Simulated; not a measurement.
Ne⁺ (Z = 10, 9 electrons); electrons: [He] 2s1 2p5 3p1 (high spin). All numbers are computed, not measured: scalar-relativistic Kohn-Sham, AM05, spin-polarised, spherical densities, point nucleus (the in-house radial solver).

```
Z 10
configuration [He] 2s1 2p5 3p1 3s0 3d0 4p0 4f0
relativity scalar-relativistic
functional am05,am05
spin polarised
nucleus point
c 137.035999084
```

Launched within a batch that task.json describes:
```bash
python run_ks.py task.json out
```

Wanted: the radial spin density.

The curve integrates to 3 unpaired electrons, held by 2s (+1), 2p (+1) and 3p (+1). Its largest value, 2.53 electrons/bohr, lies near r = 0.62 bohr. Regions of the opposite sign are negligible.

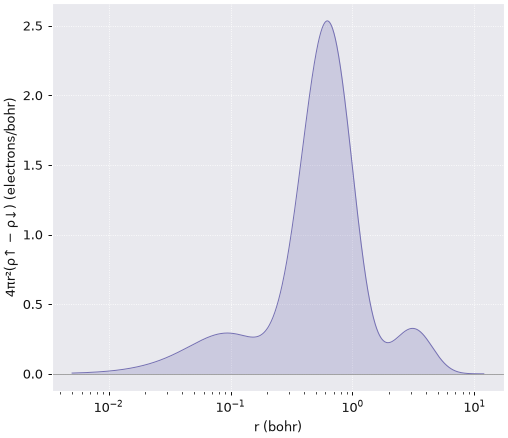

Time and hardware: the run behind this took 0.18 s of wall time on one thread (processor not recorded).
